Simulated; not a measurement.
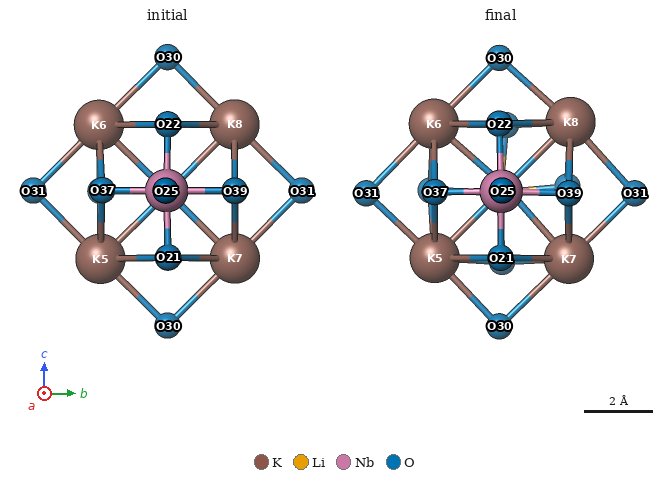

The structure of a defect cell of composition K₈Li₂Nb₆O₂₄ before (left) and after (right) a relaxation, at one scale.

The picture is a ball-and-stick view of the atoms within 4.2 Å of the atom that moves most (axes of the cell of the calculation), seen along the a axis.

The calculation used DFT, PBEsol, PAW, plane waves. Settings: plane-wave cutoff 420 eV; k-point mesh 1 × 1 × 1; mesh shifted by (0.25, 0.25, 0.25); collinear spin; atoms relaxed in a fixed cell; force threshold 0.03 eV/Å; at most 80 steps.

> Summarise the run.

The atom that moves furthest is an O atom (0.20 Å along [0 2 3]). Largest moves by element: O 0.20 Å, K 0.10 Å, Nb 0.09 Å, Li 0.07 Å. The lattice vectors keep their values. Some distances before and after: Nb–O 1.996 → 1.819 Å, K–O 2.816 → 2.985 Å, K–O 2.759 → 2.880 Å, K–O 2.863 → 2.758 Å. Bond angles that change, for instance: O–Li–O 90.7° → 79.7°, O–Li–O 88.7° → 79.3°, O–Li–O 179.5° → 170.5°. After 19 geometry steps the energy has fallen by 1.241 eV per cell of the calculation. Largest force component: 1.9 eV/Å at the start, 0.023 eV/Å at the end.

Limits of the set-up: the periodic images lie only 8.0 Å apart, so the values are limited by the cell's size.

Timing: the PBEsol relaxation behind this (40 atoms in its input) needed 2.8 min of wall time on 7 threads of Arm Neoverse V2. Command: `dft run in.yaml --threads 7 --pin off --max-ram 13300MiB --runs-dir r --events-out ev --progress --plain`. The host was shared, and the program was a development build.
